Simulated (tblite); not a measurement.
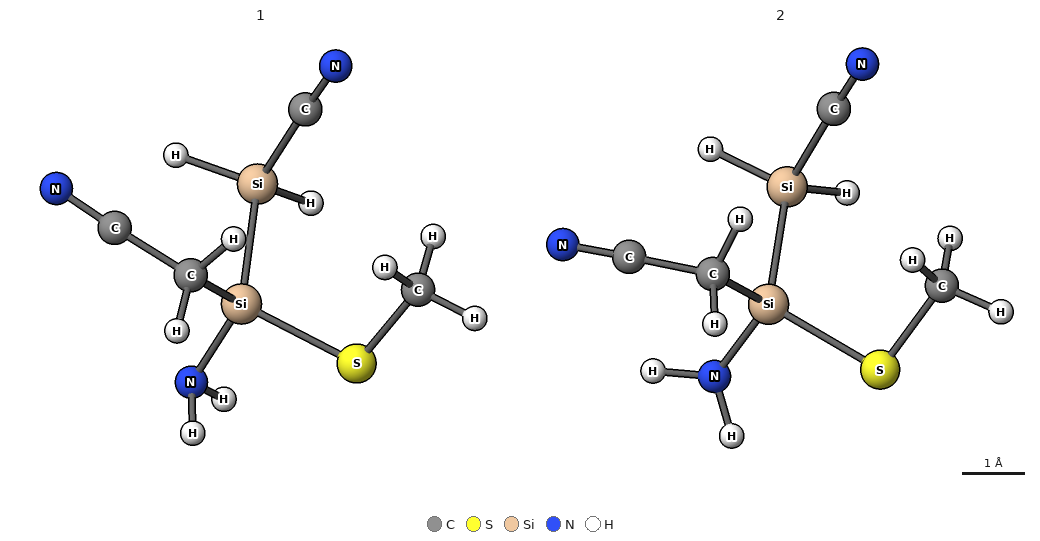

Two geometries of C4H9N3SSi2, drawn at one scale. One is the start of a relaxation, the other its converged end. The picture is a ball-and-stick view, seen at a tilt.

Computed with GFN2-xTB geometry optimisation, gas phase in tblite. 

Q: Which geometry has the lower energy?

A: Structure 2 is the relaxed one. Over 193 geometry steps the energy falls by 43.1 kJ/mol. The largest move after the best rigid fit is that of an H atom, 1.58 Å. By element the largest moves are H 1.58 Å, N 0.96 Å, C 0.48 Å, S 0.21 Å, Si 0.17 Å. Some distances before and after: C–Si 1.869 → 1.943 Å, C–C 1.469 → 1.425 Å, H–Si 1.495 → 1.463 Å, Si–Si 2.358 → 2.330 Å. Bond angles that change, for instance: Si–N–H 108.1° → 120.1°, Si–N–H 109.9° → 120.8°, C–Si–H 113.0° → 103.6°. Groups turn about C–Si by about 25°. The run took 2.4 s on 1 thread of Arm Neoverse V1, with other jobs on the host.
